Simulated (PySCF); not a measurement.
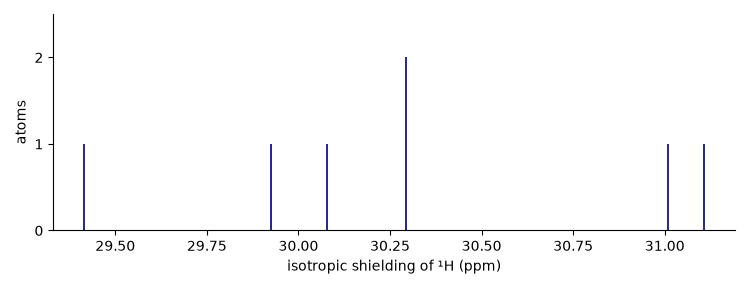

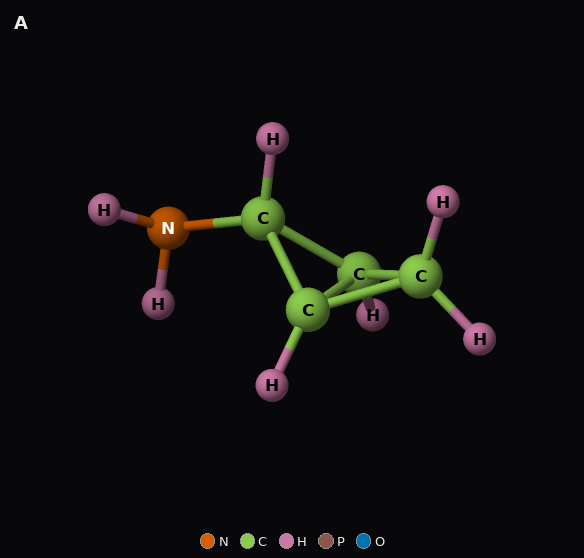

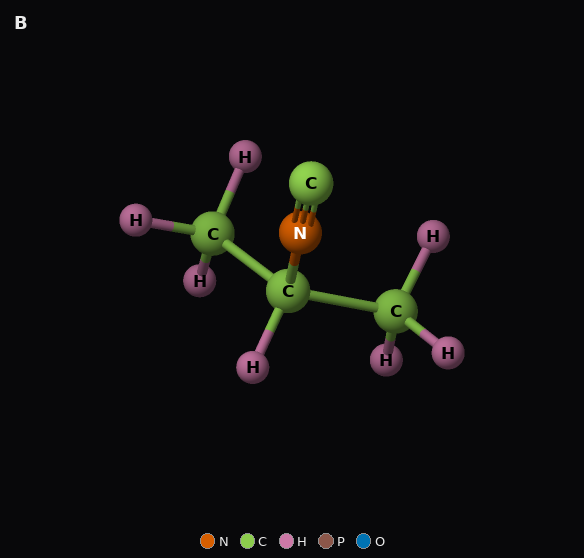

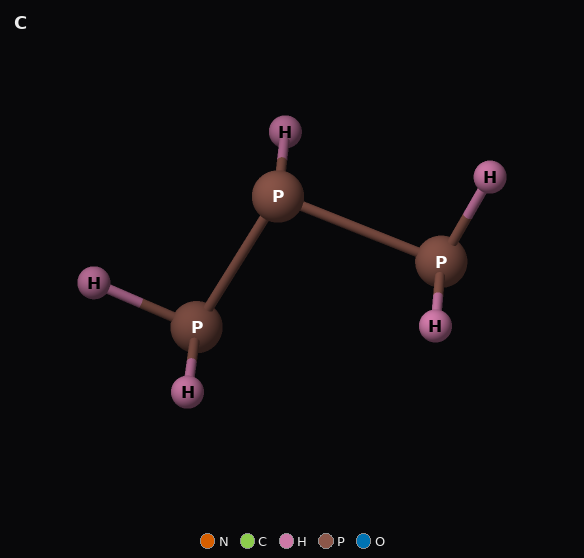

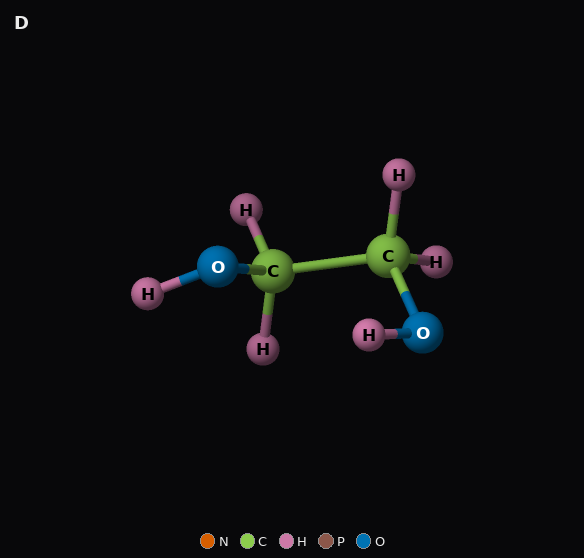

The sticks are computed shieldings of one of the molecules, for one fixed geometry (PBE0-D3(BJ)/def2-SVP) with near-equal lines merged to their mean. Low shielding means a high chemical shift. Method: GIAO CAM-B3LYP/pcSseg-2 NMR shielding, non-relativistic, gas phase (PySCF 2.14.0).

> Match the spectrum to a structure.

A, `N[C@@H]1[C@H]2C[C@@H]12`. Its 7 H atoms give lines at 29.41, 29.93, 30.08, 30.29 (2 atoms), 31.01, 31.11 ppm.

Run times: 4 timed runs behind this (CAM-B3LYP/pcSseg-2 NMR shielding; inputs of 8 to 12 atoms) took 14 to 39 s of wall time each, on one thread of Arm Neoverse V1 or Arm Neoverse V2 (where recorded). Some hosts were shared, so the times are rough.
